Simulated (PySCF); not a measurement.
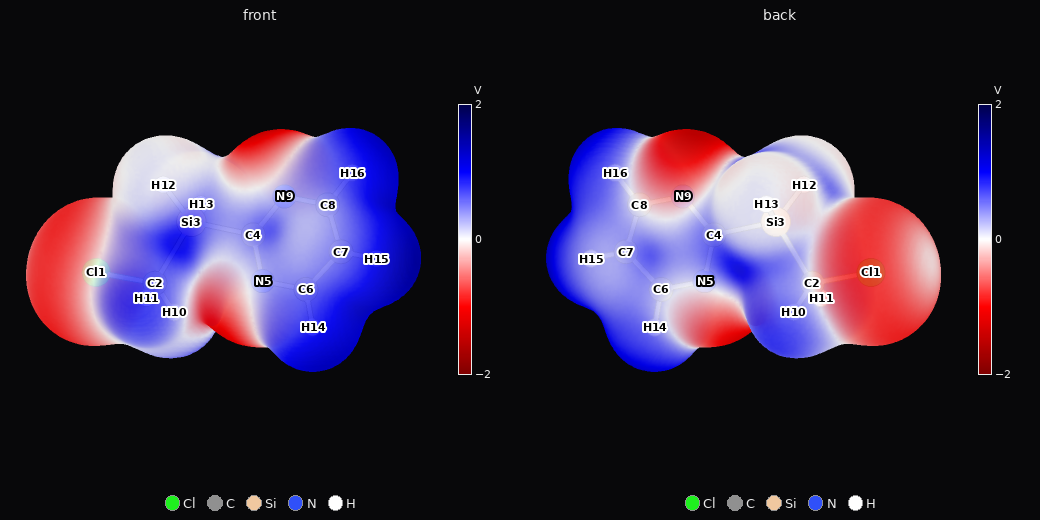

Figure. C5H7ClN2Si. The electrostatic potential painted on the density surface at 0.002 e/bohr³, seen from the front and from behind; red is negative and blue positive.

Geometry: GFN2-xTB.

Level of theory: PBE0/pcSseg-1, SCF density, gas phase, non-relativistic in PySCF 2.14.0.

| atom | x (Å) | y (Å) | z (Å) |
| --- | --- | --- | --- |
| Cl | 4.3775 | -0.4913 | 0.2830 |
| C | 2.6393 | -0.8263 | 0.0571 |
| Si | 1.6577 | 0.7910 | 0.3174 |
| C | -0.1789 | 0.3904 | 0.0670 |
| N | -0.5236 | -0.8577 | -0.2337 |
| C | -1.8092 | -1.1155 | -0.4038 |
| C | -2.7813 | -0.1334 | -0.2781 |
| C | -2.3201 | 1.1374 | 0.0380 |
| N | -1.0357 | 1.3956 | 0.2089 |
| H | 2.3780 | -1.6033 | 0.7720 |
| H | 2.5297 | -1.2350 | -0.9448 |
| H | 2.0779 | 1.7859 | -0.6700 |
| H | 1.8659 | 1.2793 | 1.6809 |
| H | -2.0610 | -2.1412 | -0.6472 |
| H | -3.8291 | -0.3440 | -0.4179 |
| H | -2.9945 | 1.9769 | 0.1598 |

> Describe the electrostatic potential map.

The most negative region (about −1.4 V) lies over N9, the most positive (about +1.5 V) over H15. N9 is a likely acceptor of a hydrogen bond.

The PBE0/pcSseg-1 NMR shielding run behind this (16 atoms in its input) took 71 s (wall time) on one thread of Arm Neoverse N1, with a peak memory of 0.82 GiB. The host was shared, so the time is rough.
